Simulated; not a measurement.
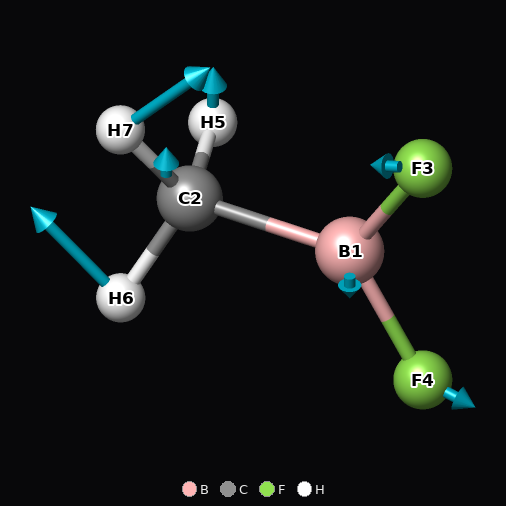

The arrows show one normal mode. Harmonic vibrations computed with RKS PBE0-D4/def2-TZVP at a stationary point of the same level.

Q: Estimate its harmonic wavenumber.

A: 334 cm⁻¹; it is mode 2 of 15 counted from the lowest.

The PBE0-D4/def2-TZVP vibrational analysis behind this (7 atoms in its input) took 35 s on 4 threads of Arm Neoverse V1. The host was shared, and the program was a development build.
